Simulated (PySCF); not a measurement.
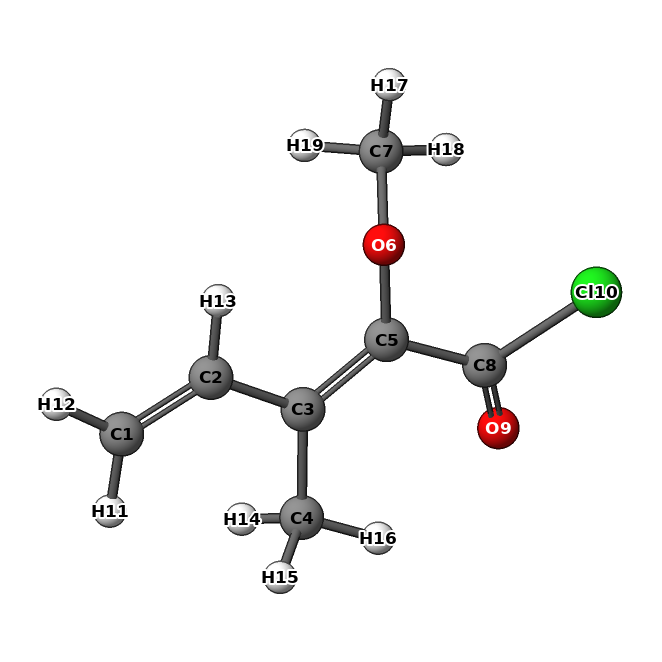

The questions are on Mulliken charges. Computed geometry: GFN2-xTB optimisation. No frequency run is at hand to confirm it as a minimum. Method: PBE0/pcSseg-1, gas phase (PySCF 2.14.0).

Question: Which atom carries the highest charge (most positive or least negative)?

Answer: C8 (0.27 e).

Question: And the lowest?

Answer: O6 (−0.50 e).

Give the Mulliken charges atom by atom.

```
atom  value (e)
  C1      −0.09
  C2      −0.13
  C3      −0.36
  C4      −0.13
  C5       0.22
  O6      −0.50
  C7      −0.02
  C8       0.27
  O9      −0.32
Cl10      −0.11
 H11       0.12
 H12       0.13
 H13       0.11
 H14       0.14
 H15       0.14
 H16       0.16
 H17       0.13
 H18       0.12
 H19       0.10
```

Mulliken values depend strongly on the basis set and can even reverse the polarity of a bond.

The PBE0/pcSseg-1 NMR shielding run behind this (19 atoms in its input) took 2.3 min on one thread (processor not recorded).
